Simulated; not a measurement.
C2H5FO2S: molecular dynamics (part 1 of 3)

The run: molecular dynamics of C2H5FO2S. Method and program: RKS B3LYP/def2-SVP.

It belongs to a series of runs on one base structure; here: dynamics from the highest image of the converged band.

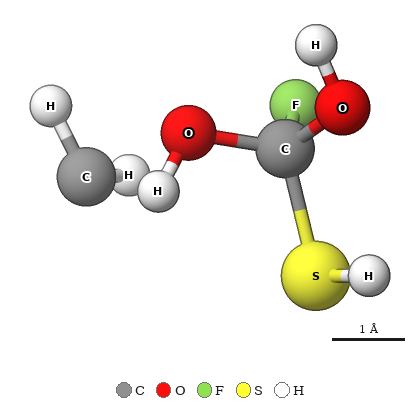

Fig. 1: The starting structure (ball-and-stick view, seen at a tilt). Bond lengths as drawn: C–F 1.36 Å, C–H 1.11 Å, C–O 1.36 to 1.41 Å, C–S 1.84 Å, H–O 0.97 to 0.99 Å and H–S 1.35 Å.

**The input**
```yaml
crystal:
  periodic: [false, false, false]
  atoms:
    - { symbol: C, position_ang: [-0.561851, -0.705949, 1.982696] }
    - { symbol: O, position_ang: [0.598811, -0.171443, 0.512997] }
    - { symbol: C, position_ang: [0.056439, 0.391869, -0.662934] }
    - { symbol: O, position_ang: [1.06339, 0.738624, -1.508387] }
    - { symbol: F, position_ang: [-0.618843, 1.492808, -0.233607] }
    - { symbol: S, position_ang: [-1.114192, -0.728553, -1.537756] }
    - { symbol: H, position_ang: [0.479639, -1.151757, 0.534162] }
    - { symbol: H, position_ang: [-1.383041, 0.00503, 1.745922] }
    - { symbol: H, position_ang: [0.044157, -0.149118, 2.729492] }
    - { symbol: H, position_ang: [1.761139, 1.160872, -0.979346] }
    - { symbol: H, position_ang: [-0.260248, -0.939383, -2.562538] }
basis:
  gaussian: { orbitals: def2-SVP }
hamiltonian:
  xc: b3lyp
md:
  timestep: 0.5
  n_steps: 200
  ensemble: nve
  temperature: 300.0
  initial_velocities: maxwell_boltzmann
  seed: 3509
```

Machine: 2 threads of AMD EPYC (Zen 5), 16 GiB of memory available, shared host.

Run as:
```bash
dft run input.yaml --threads 2 --pin off --max-ram 3072MiB --backend cpu --events-out ev --progress --plain --runs-dir out
```

**Log**
```
Engine: dft, x86_64-unknown-linux-gnu
Functional definition: B3LYP
  parameter a0 = 0.2
  parameter ax = 0.72
  parameter ac = 0.81
  exchange = (1 - a0 - ax)*slater_x + ax*b88_x + a0*exact_x
  correlation = (1 - ac)*vwn_rpa_c + ac*lyp_c
1214 factors; integrals over basis functions are off by at most 2.3e-4 eV
mean field evaluation 1: about -19781.6435 eV, gradient 5.6e1 eV
mean field evaluation 2: about -19777.3223 eV, gradient 7.6e1 eV
mean field evaluation 4: about -19787.5102 eV, gradient 1.9e0 eV
mean field evaluation 8: about -19787.5568 eV, gradient 1.7e-1 eV
mean field evaluation 16: about -19787.5569 eV, gradient 7.5e-5 eV
mean field -19787.55685798 eV, -727.1793020429 hartree, gradient 7.3e-6 eV, S^2 0.000000; 0 other end points of the search recorded, 0 dependent functions left out
the calculation of the forces begins
reference -19787.55707717 eV, -727.1793100982 hartree; 29, 29 occupied and 84, 84 virtual orbitals, 1214 factors
md step     0: t =     0.00 fs  T =   300.0 K  F+E_penalty+E_count = -19787.55685798 eV  E_kin = 0.349002 eV  conserved = -19787.20785598 eV  (31 SCF iters)
these checks for a lower state are left out or cut short: starts, cluster_reference, orbital_swaps, neighbouring_geometries, increment
1214 factors; integrals over basis functions are off by at most 2.4e-4 eV
mean field -19787.55172327 eV, -727.1791133458 hartree, gradient 1.2e-5 eV, S^2 0.000000; 0 other end points of the search recorded, 0 dependent functions left out
the calculation of the forces begins
reference -19787.55194232 eV, -727.1791213956 hartree; 29, 29 occupied and 84, 84 virtual orbitals, 1214 factors
md step     1: t =     0.50 fs  T =   295.7 K  F+E_penalty+E_count = -19787.55172327 eV  E_kin = 0.343944 eV  conserved = -19787.20777917 eV  (32 SCF iters)
[... from here on the SCF iterations and repeated set-up lines of each step are left out, up to the last step ...]
md step     2: t =     1.00 fs  T =   283.3 K  F+E_penalty+E_count = -19787.53709582 eV  E_kin = 0.329557 eV  conserved = -19787.20753906 eV  (32 SCF iters)
md step     3: t =     1.50 fs  T =   266.1 K  F+E_penalty+E_count = -19787.51676542 eV  E_kin = 0.309534 eV  conserved = -19787.20723113 eV  (32 SCF iters)
md step     4: t =     2.00 fs  T =   248.0 K  F+E_penalty+E_count = -19787.49552834 eV  E_kin = 0.288537 eV  conserved = -19787.20699167 eV  (31 SCF iters)
md step     5: t =     2.50 fs  T =   232.3 K  F+E_penalty+E_count = -19787.47711909 eV  E_kin = 0.270204 eV  conserved = -19787.20691557 eV  (32 SCF iters)
md step     6: t =     3.00 fs  T =   219.9 K  F+E_penalty+E_count = -19787.46277139 eV  E_kin = 0.255772 eV  conserved = -19787.20699962 eV  (32 SCF iters)
md step     7: t =     3.50 fs  T =   209.8 K  F+E_penalty+E_count = -19787.45124587 eV  E_kin = 0.244089 eV  conserved = -19787.20715690 eV  (32 SCF iters)
md step     8: t =     4.00 fs  T =   200.1 K  F+E_penalty+E_count = -19787.44012584 eV  E_kin = 0.232841 eV  conserved = -19787.20728501 eV  (32 SCF iters)
md step     9: t =     4.50 fs  T =   189.2 K  F+E_penalty+E_count = -19787.42738728 eV  E_kin = 0.220063 eV  conserved = -19787.20732401 eV  (32 SCF iters)
md step    10: t =     5.00 fs  T =   176.3 K  F+E_penalty+E_count = -19787.41235739 eV  E_kin = 0.205086 eV  conserved = -19787.20727129 eV  (31 SCF iters)
md step    11: t =     5.50 fs  T =   162.2 K  F+E_penalty+E_count = -19787.39582178 eV  E_kin = 0.188664 eV  conserved = -19787.20715731 eV  (32 SCF iters)
md step    12: t =     6.00 fs  T =   148.3 K  F+E_penalty+E_count = -19787.37957511 eV  E_kin = 0.172554 eV  conserved = -19787.20702137 eV  (32 SCF iters)
md step    13: t =     6.50 fs  T =   136.6 K  F+E_penalty+E_count = -19787.36579026 eV  E_kin = 0.158891 eV  conserved = -19787.20689951 eV  (32 SCF iters)
md step    14: t =     7.00 fs  T =   128.6 K  F+E_penalty+E_count = -19787.35642620 eV  E_kin = 0.149605 eV  conserved = -19787.20682096 eV  (32 SCF iters)
md step    15: t =     7.50 fs  T =   125.4 K  F+E_penalty+E_count = -19787.35274704 eV  E_kin = 0.145940 eV  conserved = -19787.20680669 eV  (32 SCF iters)
md step    16: t =     8.00 fs  T =   127.3 K  F+E_penalty+E_count = -19787.35499633 eV  E_kin = 0.148134 eV  conserved = -19787.20686209 eV  (32 SCF iters)
md step    17: t =     8.50 fs  T =   133.6 K  F+E_penalty+E_count = -19787.36233777 eV  E_kin = 0.155371 eV  conserved = -19787.20696704 eV  (31 SCF iters)
md step    18: t =     9.00 fs  T =   142.8 K  F+E_penalty+E_count = -19787.37319279 eV  E_kin = 0.166117 eV  conserved = -19787.20707609 eV  (32 SCF iters)
md step    19: t =     9.50 fs  T =   153.7 K  F+E_penalty+E_count = -19787.38594015 eV  E_kin = 0.178799 eV  conserved = -19787.20714113 eV  (30 SCF iters)
md step    20: t =    10.00 fs  T =   165.4 K  F+E_penalty+E_count = -19787.39962008 eV  E_kin = 0.192471 eV  conserved = -19787.20714954 eV  (32 SCF iters)
md step    21: t =    10.50 fs  T =   177.9 K  F+E_penalty+E_count = -19787.41409208 eV  E_kin = 0.206951 eV  conserved = -19787.20714132 eV  (31 SCF iters)
md step    22: t =    11.00 fs  T =   191.0 K  F+E_penalty+E_count = -19787.42940373 eV  E_kin = 0.222221 eV  conserved = -19787.20718321 eV  (31 SCF iters)
md step    23: t =    11.50 fs  T =   204.2 K  F+E_penalty+E_count = -19787.44481996 eV  E_kin = 0.237517 eV  conserved = -19787.20730300 eV  (32 SCF iters)
md step    24: t =    12.00 fs  T =   215.7 K  F+E_penalty+E_count = -19787.45843594 eV  E_kin = 0.250981 eV  conserved = -19787.20745539 eV  (31 SCF iters)
md step    25: t =    12.50 fs  T =   223.8 K  F+E_penalty+E_count = -19787.46786097 eV  E_kin = 0.260307 eV  conserved = -19787.20755388 eV  (31 SCF iters)
md step    26: t =    13.00 fs  T =   226.9 K  F+E_penalty+E_count = -19787.47151678 eV  E_kin = 0.263981 eV  conserved = -19787.20753622 eV  (32 SCF iters)
md step    27: t =    13.50 fs  T =   225.4 K  F+E_penalty+E_count = -19787.46959465 eV  E_kin = 0.262192 eV  conserved = -19787.20740277 eV  (31 SCF iters)
md step    28: t =    14.00 fs  T =   220.8 K  F+E_penalty+E_count = -19787.46407362 eV  E_kin = 0.256864 eV  conserved = -19787.20720958 eV  (32 SCF iters)
md step    29: t =    14.50 fs  T =   215.6 K  F+E_penalty+E_count = -19787.45788665 eV  E_kin = 0.250854 eV  conserved = -19787.20703267 eV  (31 SCF iters)
md step    30: t =    15.00 fs  T =   212.2 K  F+E_penalty+E_count = -19787.45374617 eV  E_kin = 0.246811 eV  conserved = -19787.20693565 eV  (32 SCF iters)
md step    31: t =    15.50 fs  T =   211.6 K  F+E_penalty+E_count = -19787.45314026 eV  E_kin = 0.246189 eV  conserved = -19787.20695084 eV  (31 SCF iters)
md step    32: t =    16.00 fs  T =   213.8 K  F+E_penalty+E_count = -19787.45581584 eV  E_kin = 0.248743 eV  conserved = -19787.20707267 eV  (31 SCF iters)
md step    33: t =    16.50 fs  T =   217.1 K  F+E_penalty+E_count = -19787.45986647 eV  E_kin = 0.252607 eV  conserved = -19787.20725943 eV  (31 SCF iters)
md step    34: t =    17.00 fs  T =   219.2 K  F+E_penalty+E_count = -19787.46240027 eV  E_kin = 0.254959 eV  conserved = -19787.20744137 eV  (32 SCF iters)
md step    35: t =    17.50 fs  T =   217.6 K  F+E_penalty+E_count = -19787.46064865 eV  E_kin = 0.253111 eV  conserved = -19787.20753792 eV  (31 SCF iters)
md step    36: t =    18.00 fs  T =   211.2 K  F+E_penalty+E_count = -19787.45322662 eV  E_kin = 0.245740 eV  conserved = -19787.20748631 eV  (31 SCF iters)
md step    37: t =    18.50 fs  T =   201.0 K  F+E_penalty+E_count = -19787.44107542 eV  E_kin = 0.233796 eV  conserved = -19787.20727963 eV  (32 SCF iters)
md step    38: t =    19.00 fs  T =   189.6 K  F+E_penalty+E_count = -19787.42751599 eV  E_kin = 0.220525 eV  conserved = -19787.20699097 eV  (31 SCF iters)
md step    39: t =    19.50 fs  T =   180.8 K  F+E_penalty+E_count = -19787.41707945 eV  E_kin = 0.210326 eV  conserved = -19787.20675310 eV  (31 SCF iters)
md step    40: t =    20.00 fs  T =   177.7 K  F+E_penalty+E_count = -19787.41346428 eV  E_kin = 0.206776 eV  conserved = -19787.20668789 eV  (31 SCF iters)
md step    41: t =    20.50 fs  T =   181.3 K  F+E_penalty+E_count = -19787.41771382 eV  E_kin = 0.210891 eV  conserved = -19787.20682262 eV  (31 SCF iters)
md step    42: t =    21.00 fs  T =   189.7 K  F+E_penalty+E_count = -19787.42779320 eV  E_kin = 0.220718 eV  conserved = -19787.20707553 eV  (31 SCF iters)
md step    43: t =    21.50 fs  T =   199.8 K  F+E_penalty+E_count = -19787.43980450 eV  E_kin = 0.232488 eV  conserved = -19787.20731662 eV  (31 SCF iters)
md step    44: t =    22.00 fs  T =   208.5 K  F+E_penalty+E_count = -19787.44995848 eV  E_kin = 0.242510 eV  conserved = -19787.20744852 eV  (32 SCF iters)
md step    45: t =    22.50 fs  T =   213.7 K  F+E_penalty+E_count = -19787.45609599 eV  E_kin = 0.248650 eV  conserved = -19787.20744634 eV  (31 SCF iters)
md step    46: t =    23.00 fs  T =   215.6 K  F+E_penalty+E_count = -19787.45812906 eV  E_kin = 0.250784 eV  conserved = -19787.20734545 eV  (31 SCF iters)
md step    47: t =    23.50 fs  T =   215.2 K  F+E_penalty+E_count = -19787.45753910 eV  E_kin = 0.250332 eV  conserved = -19787.20720681 eV  (31 SCF iters)
md step    48: t =    24.00 fs  T =   214.3 K  F+E_penalty+E_count = -19787.45643903 eV  E_kin = 0.249351 eV  conserved = -19787.20708790 eV  (31 SCF iters)
md step    49: t =    24.50 fs  T =   214.6 K  F+E_penalty+E_count = -19787.45666003 eV  E_kin = 0.249633 eV  conserved = -19787.20702735 eV  (31 SCF iters)
md step    50: t =    25.00 fs  T =   216.7 K  F+E_penalty+E_count = -19787.45912442 eV  E_kin = 0.252085 eV  conserved = -19787.20703990 eV  (31 SCF iters)
md step    51: t =    25.50 fs  T =   220.5 K  F+E_penalty+E_count = -19787.46360556 eV  E_kin = 0.256490 eV  conserved = -19787.20711554 eV  (32 SCF iters)
md step    52: t =    26.00 fs  T =   224.9 K  F+E_penalty+E_count = -19787.46889701 eV  E_kin = 0.261677 eV  conserved = -19787.20722005 eV  (31 SCF iters)
md step    53: t =    26.50 fs  T =   228.7 K  F+E_penalty+E_count = -19787.47336143 eV  E_kin = 0.266058 eV  conserved = -19787.20730386 eV  (32 SCF iters)
md step    54: t =    27.00 fs  T =   230.7 K  F+E_penalty+E_count = -19787.47571396 eV  E_kin = 0.268393 eV  conserved = -19787.20732094 eV  (32 SCF iters)
md step    55: t =    27.50 fs  T =   230.8 K  F+E_penalty+E_count = -19787.47572292 eV  E_kin = 0.268465 eV  conserved = -19787.20725783 eV  (31 SCF iters)
md step    56: t =    28.00 fs  T =   229.7 K  F+E_penalty+E_count = -19787.47438975 eV  E_kin = 0.267237 eV  conserved = -19787.20715286 eV  (31 SCF iters)
md step    57: t =    28.50 fs  T =   228.9 K  F+E_penalty+E_count = -19787.47334576 eV  E_kin = 0.266266 eV  conserved = -19787.20707988 eV  (31 SCF iters)
md step    58: t =    29.00 fs  T =   229.2 K  F+E_penalty+E_count = -19787.47374276 eV  E_kin = 0.266649 eV  conserved = -19787.20709359 eV  (32 SCF iters)
md step    59: t =    29.50 fs  T =   230.6 K  F+E_penalty+E_count = -19787.47543584 eV  E_kin = 0.268252 eV  conserved = -19787.20718370 eV  (31 SCF iters)
md step    60: t =    30.00 fs  T =   232.0 K  F+E_penalty+E_count = -19787.47712414 eV  E_kin = 0.269840 eV  conserved = -19787.20728396 eV  (31 SCF iters)
md step    61: t =    30.50 fs  T =   232.1 K  F+E_penalty+E_count = -19787.47732192 eV  E_kin = 0.269994 eV  conserved = -19787.20732841 eV  (31 SCF iters)
md step    62: t =    31.00 fs  T =   230.4 K  F+E_penalty+E_count = -19787.47535788 eV  E_kin = 0.268062 eV  conserved = -19787.20729596 eV  (31 SCF iters)
md step    63: t =    31.50 fs  T =   227.4 K  F+E_penalty+E_count = -19787.47172435 eV  E_kin = 0.264512 eV  conserved = -19787.20721205 eV  (31 SCF iters)
md step    64: t =    32.00 fs  T =   224.0 K  F+E_penalty+E_count = -19787.46772485 eV  E_kin = 0.260605 eV  conserved = -19787.20711965 eV  (31 SCF iters)
md step    65: t =    32.50 fs  T =   221.6 K  F+E_penalty+E_count = -19787.46482220 eV  E_kin = 0.257768 eV  conserved = -19787.20705382 eV  (31 SCF iters)
md step    66: t =    33.00 fs  T =   220.9 K  F+E_penalty+E_count = -19787.46407339 eV  E_kin = 0.257040 eV  conserved = -19787.20703352 eV  (31 SCF iters)
md step    67: t =    33.50 fs  T =   222.4 K  F+E_penalty+E_count = -19787.46580090 eV  E_kin = 0.258735 eV  conserved = -19787.20706543 eV  (31 SCF iters)
md step    68: t =    34.00 fs  T =   225.5 K  F+E_penalty+E_count = -19787.46948084 eV  E_kin = 0.262336 eV  conserved = -19787.20714464 eV  (32 SCF iters)
md step    69: t =    34.50 fs  T =   229.2 K  F+E_penalty+E_count = -19787.47383240 eV  E_kin = 0.266580 eV  conserved = -19787.20725208 eV  (31 SCF iters)
md step    70: t =    35.00 fs  T =   231.9 K  F+E_penalty+E_count = -19787.47714355 eV  E_kin = 0.269792 eV  conserved = -19787.20735188 eV  (31 SCF iters)
md step    71: t =    35.50 fs  T =   232.5 K  F+E_penalty+E_count = -19787.47785747 eV  E_kin = 0.270460 eV  conserved = -19787.20739698 eV  (31 SCF iters)
md step    72: t =    36.00 fs  T =   230.3 K  F+E_penalty+E_count = -19787.47530271 eV  E_kin = 0.267951 eV  conserved = -19787.20735189 eV  (31 SCF iters)
md step    73: t =    36.50 fs  T =   226.1 K  F+E_penalty+E_count = -19787.47021704 eV  E_kin = 0.262996 eV  conserved = -19787.20722106 eV  (31 SCF iters)
md step    74: t =    37.00 fs  T =   221.4 K  F+E_penalty+E_count = -19787.46462013 eV  E_kin = 0.257553 eV  conserved = -19787.20706753 eV  (31 SCF iters)
md step    75: t =    37.50 fs  T =   218.2 K  F+E_penalty+E_count = -19787.46082997 eV  E_kin = 0.253845 eV  conserved = -19787.20698456 eV  (31 SCF iters)
md step    76: t =    38.00 fs  T =   217.5 K  F+E_penalty+E_count = -19787.46006335 eV  E_kin = 0.253032 eV  conserved = -19787.20703165 eV  (31 SCF iters)
md step    77: t =    38.50 fs  T =   218.7 K  F+E_penalty+E_count = -19787.46156017 eV  E_kin = 0.254374 eV  conserved = -19787.20718632 eV  (31 SCF iters)
md step    78: t =    39.00 fs  T =   219.7 K  F+E_penalty+E_count = -19787.46292969 eV  E_kin = 0.255572 eV  conserved = -19787.20735776 eV  (31 SCF iters)
md step    79: t =    39.50 fs  T =   218.4 K  F+E_penalty+E_count = -19787.46151547 eV  E_kin = 0.254064 eV  conserved = -19787.20745114 eV  (29 SCF iters)
md step    80: t =    40.00 fs  T =   213.6 K  F+E_penalty+E_count = -19787.45585319 eV  E_kin = 0.248432 eV  conserved = -19787.20742098 eV  (30 SCF iters)
md step    81: t =    40.50 fs  T =   205.5 K  F+E_penalty+E_count = -19787.44639606 eV  E_kin = 0.239112 eV  conserved = -19787.20728384 eV  (31 SCF iters)
md step    82: t =    41.00 fs  T =   196.2 K  F+E_penalty+E_count = -19787.43528839 eV  E_kin = 0.228191 eV  conserved = -19787.20709691 eV  (31 SCF iters)
md step    83: t =    41.50 fs  T =   187.9 K  F+E_penalty+E_count = -19787.42548157 eV  E_kin = 0.218552 eV  conserved = -19787.20692986 eV  (31 SCF iters)
md step    84: t =    42.00 fs  T =   182.9 K  F+E_penalty+E_count = -19787.41963096 eV  E_kin = 0.212789 eV  conserved = -19787.20684189 eV  (31 SCF iters)
md step    85: t =    42.50 fs  T =   182.5 K  F+E_penalty+E_count = -19787.41914691 eV  E_kin = 0.212280 eV  conserved = -19787.20686678 eV  (31 SCF iters)
md step    86: t =    43.00 fs  T =   186.2 K  F+E_penalty+E_count = -19787.42366422 eV  E_kin = 0.216663 eV  conserved = -19787.20700106 eV  (32 SCF iters)
md step    87: t =    43.50 fs  T =   192.5 K  F+E_penalty+E_count = -19787.43110677 eV  E_kin = 0.223905 eV  conserved = -19787.20720137 eV  (31 SCF iters)
md step    88: t =    44.00 fs  T =   198.6 K  F+E_penalty+E_count = -19787.43838677 eV  E_kin = 0.230994 eV  conserved = -19787.20739270 eV  (31 SCF iters)
md step    89: t =    44.50 fs  T =   202.1 K  F+E_penalty+E_count = -19787.44258923 eV  E_kin = 0.235097 eV  conserved = -19787.20749229 eV  (31 SCF iters)
```

The B3LYP/def2-SVP dynamics run behind this (11 atoms in its input) needed 3.9 min (wall time) on 2 threads of AMD EPYC 9R45 (Zen 5). The machine was shared, so the time is rough. The program was a development build.
